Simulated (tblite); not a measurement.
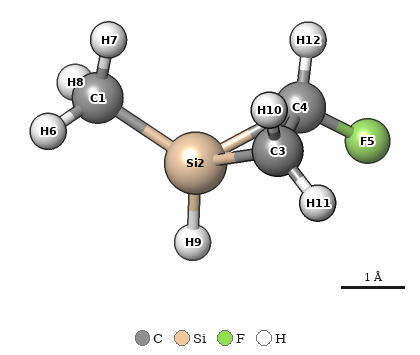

Figure 1. The structure as given in the input (ball-and-stick view, seen at a tilt; atoms are numbered from 1 in the order of the input). Bond lengths as drawn: C–C 1.53 Å, C–F 1.38 Å, C–H 1.08 to 1.09 Å, C–Si 1.89 to 1.90 Å and H–Si 1.45 Å.

**Molecular dynamics, with input and output: C3H7FSi (part 1 of 2)**

System: C3H7FSi, SMILES C[Si@@H]1C[C@H]1F.
Method: GFN2-xTB Langevin dynamics, gas phase (tblite 0.8.0).

It belongs to a series of runs on one base structure; here: constitutional isomer.

Log
```
t/fs     T/K      E/eV
    0.0   174.3   -445.84244
   25.0   164.7   -445.61975
   50.0   242.9   -445.53520
   75.0   266.4   -445.52012
  100.0   221.5   -445.38065
  125.0   491.3   -445.57918
  150.0   247.4   -445.24052
  175.0   365.6   -445.42833
  200.0   330.8   -445.38925
  225.0   272.1   -445.28047
  250.0   295.3   -445.47147
  275.0   229.6   -445.47088
  300.0   317.3   -445.47073
  325.0   244.0   -445.17542
  350.0   324.1   -445.34439
  375.0   284.8   -445.41324
  400.0   309.2   -445.43288
  425.0   251.7   -445.45208
  450.0   366.3   -445.41615
  475.0   365.2   -445.44065
  500.0   209.0   -445.30315
  525.0   370.1   -445.51289
  550.0   324.2   -445.29029
  575.0   384.1   -445.41409
  600.0   395.3   -445.36089
  625.0   237.9   -445.18980
  650.0   253.8   -445.31539
  675.0   294.8   -445.49458
  700.0   297.8   -445.56677
  725.0   160.5   -445.57427
  750.0   248.0   -445.68155
  775.0   181.3   -445.41544
  800.0   219.1   -445.62044
  825.0   239.5   -445.53466
  850.0   275.7   -445.60708
  875.0   209.7   -445.49043
  900.0   221.9   -445.46717
  925.0   252.6   -445.51280
  950.0   215.9   -445.42478
  975.0   301.9   -445.41533
 1000.0   229.8   -445.37568
```

Trajectory as extended XYZ (Å, eV, eV/Å), 41 frames, from step=0 to step=40
```
12
Properties=species:S:1:pos:R:3:forces:R:3 step=0 time_fs=0.0 energy=-445.84244 temperature=174.3
C     1.8517   -0.0653    0.5121   -0.0002   0.0001  -0.0006
Si    0.3297   -0.3741   -0.5627    0.0000   0.0023  -0.0026
C    -1.1024    0.8561   -0.5105   -0.0001   0.0007  -0.0001
C    -1.3679   -0.4282    0.2849    0.0015   0.0010  -0.0005
F    -2.3691   -1.2242   -0.2241    0.0007   0.0010   0.0006
H     2.6142    0.4698   -0.0453   -0.0017   0.0022  -0.0034
H     1.6023    0.5251    1.3887    0.0010  -0.0016   0.0027
H     2.2895   -0.9996    0.8504    0.0012  -0.0015   0.0038
H     0.4812   -1.1707   -1.7675   -0.0023   0.0000   0.0015
H    -1.0624    1.7655    0.0733    0.0018   0.0007   0.0004
H    -1.7344    0.9738   -1.3794   -0.0001  -0.0023  -0.0011
H    -1.5312   -0.3288    1.3540   -0.0019  -0.0026  -0.0005
12
Properties=species:S:1:pos:R:3:forces:R:3 step=1 time_fs=25.0 energy=-445.61975 temperature=164.7
C     1.8260   -0.0941    0.5105   -0.0069  -1.3918  -0.4193
Si    0.2983   -0.3746   -0.5659    0.2791   0.8600   1.4159
C    -1.1009    0.8783   -0.5535   -0.8424   0.0951  -1.3740
C    -1.3808   -0.3505    0.2848    0.2101  -0.8431   0.2072
F    -2.2956   -1.2548   -0.1784   -0.5879  -0.0464  -0.4459
H     2.5775    0.2795   -0.1620    0.4468   0.2824   0.1515
H     1.6595    0.5609    1.3342    0.0366   0.3715   0.3730
H     2.1830   -1.0820    0.8872   -0.1967   0.8253  -0.1547
H     0.4921   -1.1864   -1.6709    0.1290  -1.0023  -1.4126
H    -1.0081    1.7918   -0.0022   -0.1515   0.3139   0.0354
H    -1.7371    0.9667   -1.4835    0.6618   0.0277   1.2350
H    -1.5414   -0.3203    1.3465    0.0219   0.5077   0.3884
12
Properties=species:S:1:pos:R:3:forces:R:3 step=2 time_fs=50.0 energy=-445.53520 temperature=242.9
C     1.8943   -0.2709    0.5080   -0.3138   0.9058  -0.0626
Si    0.3051   -0.3157   -0.5669    1.1140  -1.7638  -0.3432
C    -1.1395    0.8547   -0.6223    0.7269   1.1291   0.3618
C    -1.3560   -0.3301    0.3298   -1.1964   0.3395   0.5049
F    -2.3329   -1.1977   -0.1569    0.2658   0.1534   0.1739
H     2.8110   -0.0786   -0.0884   -0.7462   0.2489   0.4857
H     1.7071    0.5288    1.2893    0.7025  -1.0005  -0.8149
H     2.0620   -1.2370    0.9752   -0.1831   0.1559   0.1819
H     0.2858   -1.4109   -1.6247    0.0794   0.7814   0.6012
H    -1.0013    1.8714   -0.2044   -0.4394  -0.7583  -0.1338
H    -1.6978    0.8521   -1.5285   -0.5098   0.0877  -0.2955
H    -1.6748   -0.0627    1.3642    0.4998  -0.2790  -0.6594
12
Properties=species:S:1:pos:R:3:forces:R:3 step=3 time_fs=75.0 energy=-445.52012 temperature=266.4
C     1.9473   -0.4194    0.4483    0.0018  -0.1053  -0.2980
Si    0.3553   -0.3366   -0.5226   -1.4347  -0.0909  -1.1398
C    -1.1429    0.8858   -0.7064    1.2030  -0.9508   1.0326
C    -1.3769   -0.2605    0.2698   -0.4504  -0.3837   0.5457
F    -2.4404   -1.1106   -0.0568    0.5242   0.2272   0.0698
H     2.7205   -0.4048   -0.3093    0.4003   0.3804   0.1526
H     2.0981    0.3466    1.2042    0.0727  -0.2959  -0.1032
H     1.9832   -1.4291    0.8403    0.1296   0.0736   0.5615
H     0.4907   -1.2084   -1.7584   -0.2029   0.5123   0.7227
H    -1.2712    1.8363   -0.2636    0.2068   0.9394   0.2278
H    -1.7251    0.7764   -1.5647   -0.6010  -0.0727  -1.3247
H    -1.5405    0.0442    1.3197    0.1505  -0.2336  -0.4468
12
Properties=species:S:1:pos:R:3:forces:R:3 step=4 time_fs=100.0 energy=-445.38065 temperature=221.5
C     1.9670   -0.4868    0.4613   -1.4317  -2.0455  -2.7100
Si    0.3166   -0.3915   -0.5698    0.6848   0.1329   1.6488
C    -1.0209    0.9108   -0.7284   -1.0849  -1.6236  -1.3347
C    -1.3911   -0.2216    0.2596    0.5211  -0.3317  -0.7035
F    -2.4847   -1.0277    0.0320    0.0855   0.1886  -0.3298
H     2.7593   -0.3700   -0.2490    0.5209   0.3262  -0.1438
H     1.9532    0.2254    1.1736    0.2904   2.1370   2.2238
H     2.0881   -1.4749    0.8851   -0.1170  -0.0789   0.1984
H     0.3079   -1.1159   -1.7535    0.1145  -1.0569  -1.4211
H    -1.0139    1.8536   -0.3037   -0.0555   1.6528   0.4933
H    -1.5739    0.8491   -1.7210    0.5947   0.2524   1.4260
H    -1.3987    0.0167    1.2969   -0.1229   0.4467   0.6526
12
Properties=species:S:1:pos:R:3:forces:R:3 step=5 time_fs=125.0 energy=-445.57918 temperature=491.3
C     1.8898   -0.5138    0.3882   -0.5213   0.3949   0.7783
Si    0.2831   -0.5050   -0.6289   -0.0017  -0.9122  -0.0842
C    -0.9672    0.9166   -0.6905    0.6083   0.2269   0.9974
C    -1.3228   -0.1618    0.3661   -0.1461  -0.4200  -1.3101
F    -2.4684   -0.8813    0.0419    0.2265   0.0843   0.1061
H     2.7310   -0.2398   -0.2484   -0.0691  -0.0217   0.4124
H     1.7420    0.2243    1.2202    0.5566  -0.5824  -0.7491
H     2.0762   -1.4969    0.8638   -0.0631   0.6273  -0.4330
H     0.3717   -1.5964   -1.6520   -0.3238   0.6027   0.3801
H    -0.6355    1.8260   -0.1274   -0.6079  -0.4585  -1.1275
H    -1.6829    0.9992   -1.5042    0.3056   0.3876   0.3042
H    -1.4387    0.1905    1.3630    0.0359   0.0710   0.7254
12
Properties=species:S:1:pos:R:3:forces:R:3 step=6 time_fs=150.0 energy=-445.24052 temperature=247.4
C     1.8258   -0.4658    0.3119    0.7327   0.0405   1.7814
Si    0.2308   -0.6335   -0.6563   -0.6802  -0.5480  -0.7515
C    -0.8504    0.9400   -0.6062    1.8699  -0.2170   1.1048
C    -1.2514   -0.1442    0.3890   -0.2931  -0.1681   0.6598
F    -2.4750   -0.7421    0.0807    0.4034   0.4377   0.4273
H     2.5775   -0.0922   -0.3892    0.0929  -0.0325   0.5631
H     1.8184    0.1903    1.3092   -0.1851  -1.1621  -2.3182
H     2.1317   -1.4826    0.6544    0.0079   0.7863  -0.2919
H    -0.1595   -1.6690   -1.7541    0.5969   0.9608   1.0097
H    -0.4242    1.9199   -0.3013   -0.8239  -0.8694  -0.1689
H    -1.4998    0.8839   -1.4057   -1.2942   0.7676  -1.3525
H    -1.1570    0.0362    1.4763   -0.4272   0.0043  -0.6633
12
Properties=species:S:1:pos:R:3:forces:R:3 step=7 time_fs=175.0 energy=-445.42833 temperature=365.6
C     1.8901   -0.4657    0.1974   -1.4652  -0.1623   1.3011
Si    0.2191   -0.7282   -0.6591   -0.2190   1.4245   1.1935
C    -0.7400    0.9279   -0.5998   -1.5138  -2.2890  -1.2005
C    -1.3044   -0.1584    0.3716    1.4737   0.9071   1.5975
F    -2.5600   -0.6070    0.1639   -0.4128  -0.0876  -0.2456
H     2.5839    0.0219   -0.4308    0.7570   0.2003  -0.4090
H     1.6203    0.1909    1.0329    0.4493   0.1522  -0.1201
H     2.2765   -1.3543    0.6825    0.2724  -0.0873  -0.3919
H     0.2588   -1.7002   -1.6497   -0.2821  -1.0611  -1.1930
H    -0.2483    1.6996   -0.1157    0.4323   1.4894   0.5292
H    -1.4729    1.1820   -1.3918    0.7128   0.1160   0.6293
H    -1.2069    0.1338    1.4966   -0.2047  -0.6022  -1.6904
12
Properties=species:S:1:pos:R:3:forces:R:3 step=8 time_fs=200.0 energy=-445.38925 temperature=330.8
C     1.9011   -0.4559    0.1290    0.2291  -1.6210  -2.9056
Si    0.2088   -0.7762   -0.6850   -0.1630   0.9982   0.8374
C    -0.6919    0.8864   -0.5590   -1.2319  -0.8747  -0.3957
C    -1.2679   -0.2192    0.3890    0.6586   1.0898  -0.0848
F    -2.5980   -0.4836    0.2383   -0.1566  -0.4010  -0.4192
H     2.4922    0.1119   -0.6362   -0.0083  -1.0526   0.6506
H     1.8263    0.1740    0.9066   -0.5891   2.2434   2.7147
H     2.3599   -1.3544    0.5376    0.3628   0.0545  -0.6322
H    -0.1113   -1.6320   -1.7683    0.0030  -0.4951  -0.5526
H    -0.2999    1.7540   -0.0697    0.1720   0.2092   0.0691
H    -1.4637    1.1425   -1.2936    0.4912   0.0643   0.1065
H    -1.1474    0.0637    1.4177    0.2322  -0.2150   0.6118
12
Properties=species:S:1:pos:R:3:forces:R:3 step=9 time_fs=225.0 energy=-445.28047 temperature=272.1
C     1.9555   -0.4614   -0.0171   -0.9213   0.4113  -1.1320
Si    0.1521   -0.8151   -0.6636    0.1964   0.3525  -0.4231
C    -0.7382    0.8358   -0.5548    1.7994   1.9655   1.0963
C    -1.2320   -0.1235    0.5085   -0.4633  -0.8323  -3.6579
F    -2.5566   -0.4463    0.2585    0.1744  -0.3171   0.3884
H     2.5183   -0.0046   -0.8608   -0.1989  -0.6281   0.6334
H     2.0207    0.2382    0.8062   -0.3037   0.0202   0.0613
H     2.3601   -1.3892    0.2986    0.7736  -0.5822   0.0638
H    -0.1995   -1.6003   -1.9320    0.3413   0.4504   1.1656
H    -0.2087    1.8078   -0.1828   -0.9176  -1.7177  -0.5728
H    -1.4684    1.0861   -1.2670   -0.8037   0.2778  -0.6476
H    -1.0817    0.0496    1.4881    0.3234   0.5996   3.0246
12
Properties=species:S:1:pos:R:3:forces:R:3 step=10 time_fs=250.0 energy=-445.47147 temperature=295.3
C     1.9186   -0.6018   -0.1351    0.8586   1.4259   1.5051
Si    0.1607   -0.7093   -0.6561   -1.0003  -1.9779  -1.7520
C    -0.7905    0.8913   -0.5431    0.6448   1.5269  -0.2940
C    -1.2123   -0.1269    0.4915   -0.3316  -0.2707  -0.4475
F    -2.5265   -0.5165    0.3199    0.3282  -0.1240   0.5752
H     2.5172   -0.1173   -0.8908    0.1583   0.0415  -0.2588
H     1.9438    0.1179    0.7565    0.2440  -1.1402  -0.9331
H     2.4047   -1.5318    0.1096   -0.0578  -0.1107   0.2289
H    -0.1769   -1.9121   -1.5876    0.2072   1.2175   0.7145
H    -0.2864    1.7945   -0.1550   -0.2034  -0.4739  -0.1158
H    -1.5197    1.2129   -1.2707   -0.2133  -0.2754   0.0240
H    -0.9145    0.0836    1.4950   -0.6348   0.1609   0.7535
12
Properties=species:S:1:pos:R:3:forces:R:3 step=11 time_fs=275.0 energy=-445.47088 temperature=229.6
C     2.0150   -0.6538   -0.1607   -0.5292  -1.1866   0.0229
Si    0.1413   -0.6718   -0.6749    1.2036   1.2440   1.6883
C    -0.8080    0.9313   -0.5782   -1.7925   0.1847  -0.4984
C    -1.2597   -0.0256    0.5261    0.6373  -0.5439   0.3581
F    -2.4991   -0.6429    0.3746    0.4477   0.5187   0.1846
H     2.7107   -0.3282   -0.9430   -0.4625  -0.1177   0.2016
H     2.1216    0.0049    0.6971    0.1665  -0.1834  -0.0096
H     2.2994   -1.7157    0.1259   -0.1905   1.3635  -0.2125
H    -0.3019   -1.4381   -1.7400   -0.5027  -1.1485  -1.2232
H    -0.4832    1.8412   -0.1801    1.0545   1.0952   0.6218
H    -1.5982    1.2492   -1.2807    0.2963  -0.6940   0.0544
H    -1.1180    0.3192    1.5933   -0.3284  -0.5320  -1.1880
12
Properties=species:S:1:pos:R:3:forces:R:3 step=12 time_fs=300.0 energy=-445.47073 temperature=317.3
C     1.9361   -0.6879   -0.1645    1.4896  -0.8986  -1.5544
Si    0.1414   -0.5944   -0.6287    1.0752  -1.3181  -1.6165
C    -0.8546    0.9660   -0.6073   -0.1843   0.7039   0.5434
C    -1.2312   -0.1292    0.4614    0.2932   2.1442   1.9704
F    -2.4452   -0.6833    0.3972   -0.9356  -0.2461  -0.0438
H     2.4809   -0.4643   -1.1184   -0.3090   0.1778   0.6784
H     2.2850    0.0024    0.5628    0.0949   0.4201   0.5866
H     2.3440   -1.6940    0.0498   -0.6355   0.4472   0.3068
H    -0.2467   -1.4926   -1.7123    0.0399  -0.0488   0.0315
H    -0.4575    1.9231   -0.2600    0.0446  -0.4400   0.4281
H    -1.5882    1.2407   -1.3340   -0.4664  -0.4504  -0.4045
H    -1.0128    0.2326    1.5126   -0.5066  -0.4912  -0.9260
12
Properties=species:S:1:pos:R:3:forces:R:3 step=13 time_fs=325.0 energy=-445.17542 temperature=244.0
C     2.0174   -0.6887   -0.2293   -0.1931  -0.2629   0.7545
Si    0.1762   -0.6161   -0.6878   -1.4008  -0.2662   0.4578
C    -0.9863    0.9448   -0.5363    2.1292   0.7012  -1.8429
C    -1.2525   -0.0362    0.5786    1.2334   0.4282   0.1915
F    -2.4375   -0.6613    0.3887   -0.7711  -0.4685  -0.1566
H     2.7202   -0.6746   -1.0329    0.1074   0.8206  -0.7535
H     2.2831    0.0336    0.5534    0.0034  -0.2102  -0.4493
H     2.2384   -1.6822    0.1453   -0.3276  -0.2045   0.5970
H    -0.2447   -1.9342   -1.3687    0.2087   1.1615   0.4025
H    -0.4585    1.9502   -0.5802   -0.6207  -1.2400   1.2168
H    -1.7421    1.0607   -1.2790   -0.7696  -0.3356  -0.2709
H    -1.2781    0.3421    1.6078    0.4008  -0.1236  -0.1469
12
Properties=species:S:1:pos:R:3:forces:R:3 step=14 time_fs=350.0 energy=-445.34439 temperature=324.1
C     1.9880   -0.6540   -0.2781    0.8283   1.0995   0.0717
Si    0.1576   -0.6143   -0.5712    0.7640  -0.1804  -0.7689
C    -0.9476    0.8785   -0.6458   -0.7758   1.1791  -1.2335
C    -1.2207   -0.0827    0.5238   -0.6076   0.4040  -1.8790
F    -2.4297   -0.6481    0.3938   -1.2157  -0.9744   0.1333
H     2.5149   -0.7853   -1.2156   -0.0559   0.5681  -0.3280
H     2.3686    0.2445    0.2587   -0.2329  -0.6459  -0.5191
H     2.3158   -1.5093    0.2412    0.0796  -0.9514   1.0783
H    -0.3185   -1.4584   -1.5961   -0.2627  -0.9510  -0.7125
H    -0.6600    1.8861   -0.4283    0.4468   0.3130   0.5832
H    -1.7243    1.0332   -1.4620    0.7169  -0.8759   1.1675
H    -1.1316    0.2812    1.4722    0.3150   1.0154   2.4070
12
Properties=species:S:1:pos:R:3:forces:R:3 step=15 time_fs=375.0 energy=-445.41324 temperature=284.8
C     2.0600   -0.6241   -0.3397    0.1341  -1.5402  -1.4217
Si    0.1757   -0.6670   -0.5898   -0.4650  -0.1565   0.3122
C    -0.8691    0.9040   -0.6854   -1.4136   0.0071   0.5694
C    -1.2779    0.0376    0.5269   -0.0607  -1.5162  -0.6275
F    -2.5232   -0.6774    0.4746    1.1848   0.8443  -0.2177
H     2.5441   -0.6826   -1.3602   -0.5008   0.4006   1.0502
H     2.3558    0.2423    0.1684    0.5443   1.0950   0.4761
H     2.4866   -1.4967    0.1809   -0.4997   0.3420  -0.0179
H    -0.1965   -1.8776   -1.3702   -0.0386   0.5403   0.2068
H    -0.7082    1.9041   -0.3393    1.0732   0.4212   0.1150
H    -1.6892    1.0585   -1.3700   -0.0915  -0.5707  -0.5912
H    -1.2355    0.4548    1.5176    0.1336   0.1332   0.1463
12
Properties=species:S:1:pos:R:3:forces:R:3 step=16 time_fs=400.0 energy=-445.43288 temperature=309.2
C     1.9927   -0.5597   -0.3667    0.5519  -0.7622   0.1595
Si    0.1198   -0.7199   -0.5772    0.7124  -2.5831  -1.1753
C    -0.9151    0.7770   -0.7343    1.1018   2.6405   0.7364
C    -1.1735    0.0179    0.5352   -0.9306   0.3563   2.1329
F    -2.4359   -0.5467    0.4949    0.1033  -0.2535   0.3137
H     2.5044   -0.5830   -1.3242   -0.1996   0.1113  -0.1930
H     2.3767    0.2941    0.1668   -0.3225   0.4485   0.0971
H     2.4141   -1.4189    0.1720   -0.3477   0.0412  -0.0632
H    -0.4481   -1.9889   -1.2964    0.6293   1.1434   0.6403
H    -0.4224    1.7414   -0.5019    0.0466  -0.4178  -0.2259
H    -1.7476    1.0290   -1.3025   -1.2737  -0.1758  -1.1176
H    -1.0710    0.5179    1.5560   -0.0712  -0.5488  -1.3049
12
Properties=species:S:1:pos:R:3:forces:R:3 step=17 time_fs=425.0 energy=-445.45208 temperature=251.7
C     1.9388   -0.5293   -0.3330    0.2169   0.7454   2.7166
Si    0.1060   -0.8569   -0.6197   -0.1374   0.6131  -0.3300
C    -0.9064    0.8041   -0.7719    0.6745   0.4952  -2.3144
C    -1.1294    0.0699    0.4942   -0.3385   0.0708   1.6888
F    -2.4186   -0.4273    0.6078    0.0817  -0.0444   0.0634
H     2.4900   -0.3579   -1.2011    0.5392   0.3486  -1.4128
H     2.0465    0.3830    0.3326   -0.2645  -0.6417  -0.9214
H     2.5358   -1.2465    0.2443   -0.5862  -0.3698  -0.2469
H    -0.2485   -2.0602   -1.3987   -0.0321   0.4142   0.3150
H    -0.5070    1.8542   -0.9017   -0.3534  -1.3253   0.7327
H    -1.7414    0.6947   -1.4780    0.1458   0.1091   0.4075
H    -0.9202    0.5823    1.4652    0.0539  -0.4152  -0.6985
12
Properties=species:S:1:pos:R:3:forces:R:3 step=18 time_fs=450.0 energy=-445.41615 temperature=366.3
C     1.8388   -0.5600   -0.1975    1.4404   0.1407  -0.2232
Si    0.0782   -0.8636   -0.7006    0.0562   1.3321   0.9792
C    -0.8667    0.7333   -0.9685   -1.2586  -1.1207  -0.6951
C    -1.0889    0.0534    0.4597   -0.4783   0.9572  -0.9705
F    -2.3690   -0.3174    0.7931   -0.1425  -0.2757  -0.5300
H     2.4157   -0.2820   -1.0819    0.0253  -0.1392  -0.0723
H     2.0995    0.2033    0.5249   -0.6400   0.2795   0.1521
H     2.3082   -1.4450    0.1974    0.0758  -0.5063   0.0124
H    -0.3121   -2.0945   -1.1840   -0.4992  -1.6748  -0.7498
H    -0.2601    1.6137   -1.0333   -0.2613   0.4357   0.2527
H    -1.7120    0.7140   -1.7370    1.0346   0.2017   1.4676
H    -0.8028    0.6738    1.2813    0.6476   0.3698   0.3768
12
Properties=species:S:1:pos:R:3:forces:R:3 step=19 time_fs=475.0 energy=-445.44065 temperature=365.2
C     1.8641   -0.6149   -0.0832    0.8708  -0.9958  -1.0209
Si    0.0693   -0.9224   -0.7420    0.0085   0.8592   0.2566
C    -0.9730    0.6957   -1.0405   -0.1015  -1.4065   0.1940
C    -1.0701    0.1486    0.3871    0.1915  -0.6855  -0.7748
F    -2.2952   -0.2272    0.8575   -0.5513  -0.2194  -0.2111
H     2.5747   -0.1059   -0.7660   -0.5083  -0.8561  -0.3248
H     1.8931    0.0790    0.6919   -0.6666   1.1243   1.6185
H     2.3821   -1.5051    0.3547   -0.5714   0.4629  -0.7624
H    -0.4067   -2.1234   -1.4730    0.2833   0.4750   0.4290
H    -0.5246    1.6655   -1.1350   -0.1642   0.2086  -0.1791
H    -1.9166    0.5219   -1.5716    0.5398   0.4237   0.0167
H    -0.6599    0.7632    1.1410    0.6693   0.6097   0.7583
12
Properties=species:S:1:pos:R:3:forces:R:3 step=20 time_fs=500.0 energy=-445.30315 temperature=209.0
C     1.8278   -0.6606   -0.0439    1.6659   0.0788   0.4557
Si    0.1086   -0.8655   -0.6853   -0.9089  -2.1620  -1.3425
C    -0.9808    0.6122   -1.0998    2.3432   1.2666   1.5342
C    -1.0662    0.1456    0.3476   -0.1939   0.2409   1.0168
F    -2.3177   -0.2059    0.7907   -0.1227  -0.1611  -0.0026
H     2.5683   -0.1154   -0.6340   -0.2167  -0.5445  -0.6180
H     1.7962   -0.0158    0.8070   -0.3542   0.3991   0.9361
H     2.2956   -1.5810    0.3376   -0.2573   0.2003  -0.4855
H    -0.4127   -2.2375   -1.3024    0.6218   1.4591   0.6741
H    -0.6068    1.6469   -1.1434   -0.3150  -0.5467  -0.5384
H    -1.8775    0.4101   -1.5289   -2.1302  -0.1810  -1.6655
H    -0.6365    0.8252    1.0866   -0.1319  -0.0493   0.0357
```

The tblite run behind this (12 atoms in its input) took 29 s (wall time) on one thread (processor not recorded).
